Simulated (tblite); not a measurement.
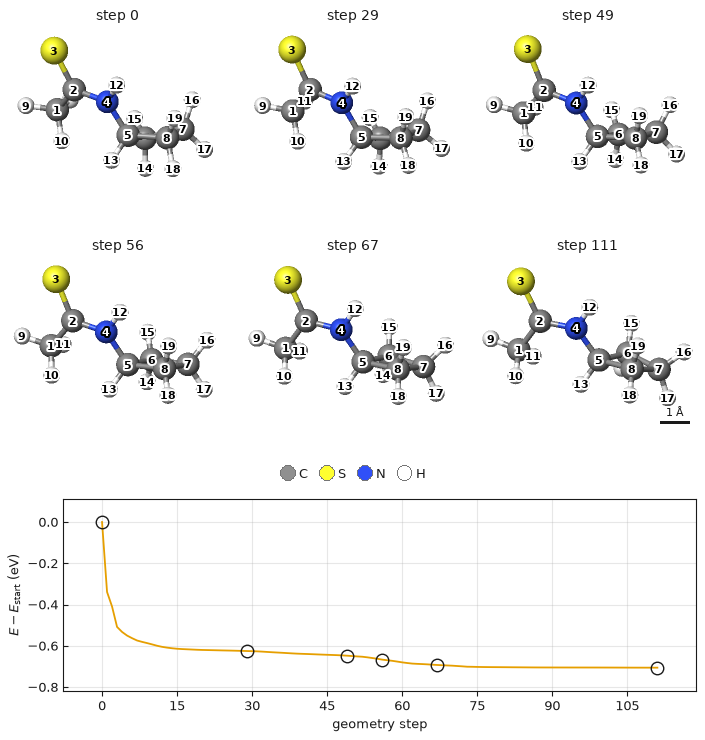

Frames of a relaxation of C6H11NS, marked on the history of the run. Style: ball-and-stick. Shown from a free direction.

Theory: tblite, GFN2-xTB geometry optimisation, gas phase. 

Q: Describe the path.

A: The largest move after the best rigid fit is that of H15, 1.35 Å. By element the largest moves are H 1.35 Å, C 0.71 Å, N 0.34 Å, S 0.12 Å. Near-neighbour distances that change, for instance: C2–N4 1.427 → 1.341 Å, N4–H12 1.065 → 1.012 Å, C8–H18 1.133 → 1.087 Å, C5–C6 1.511 → 1.548 Å. Among the angles between lasting bonds that change: C5–C8–H18 107.1° → 115.7°, C7–C8–H18 108.1° → 116.4°, H18–C8–H19 114.9° → 108.7°. Groups turn about N4–C5 by about 45°, C1–C2 by about 35°, C6–C7 by about 35°. Over 111 geometry steps the energy falls by 0.706 eV. Cost: 1.2 s on 1 thread of Arm Neoverse N1 (shared host). From step 0 to 29: H18 moves most (0.23 Å), energy −0.625 eV. From step 29 to 49: H15 moves most (0.36 Å), energy −0.023 eV. From step 49 to 56: H15 moves most (0.35 Å), energy −0.019 eV. From step 56 to 67: H15 moves most (0.31 Å), energy −0.026 eV. From step 67 to 111: H15 moves most (0.29 Å), energy −0.013 eV.

```tsv
step	E − E(0), eV
0	0.0000
1	-0.3389
2	-0.4095
3	-0.5083
4	-0.5327
5	-0.5503
6	-0.5629
7	-0.5742
8	-0.5808
9	-0.5867
10	-0.5930
15	-0.6142
21	-0.6205
26	-0.6233
31	-0.6268
37	-0.6352
42	-0.6406
47	-0.6452
53	-0.6557
58	-0.6727
63	-0.6874
68	-0.6940
74	-0.7016
79	-0.7034
84	-0.7043
90	-0.7050
95	-0.7051
100	-0.7053
106	-0.7057
111	-0.7059
```
